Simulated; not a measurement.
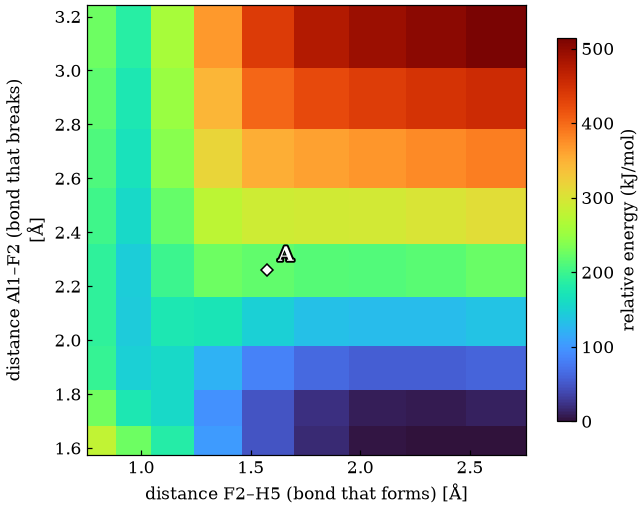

The reacting system CH₄AlF₃ (fragments AlF₃ + CH₄ where the first distance is long, CH₃AlF₂ + FH where the second is long). 
- First axis: distance F2–H5 (bond that forms). Second axis: distance Al1–F2 (bond that breaks).
- Relaxed at each point: all other coordinates.
- The grid has 9 × 9 points.
- Points are written as (first, second).
- Energies are in kJ/mol, from the lowest grid point.
- Energies and slopes of some neighbouring points disagree (a jump in structure or state, or too coarse a mesh). The reference is spin-restricted, so regions where a bond is pulled apart into radicals lie too high.
- Theory: RKS B3LYP-D4/def2-SVP.

In the figure: one coloured cell a grid point, the point A.

**Is A at rest? If not, where is it pushed?**

A, at (1.576 Å, 2.260 Å), is not a stationary point. The computed force is 39 kJ/mol for each Å towards larger values of the first coordinate and 370 kJ/mol for each Å towards smaller values of the second coordinate.

Time and hardware: the run behind this (9 atoms in its input) took 35 min (wall time) on one thread of Arm Neoverse V1. The command was `dft run input.yaml --threads 1 --pin off --max-ram 2560MiB --backend cpu --events-out ev --progress --plain --runs-dir out`. The host was shared with other jobs. The program was a development build.
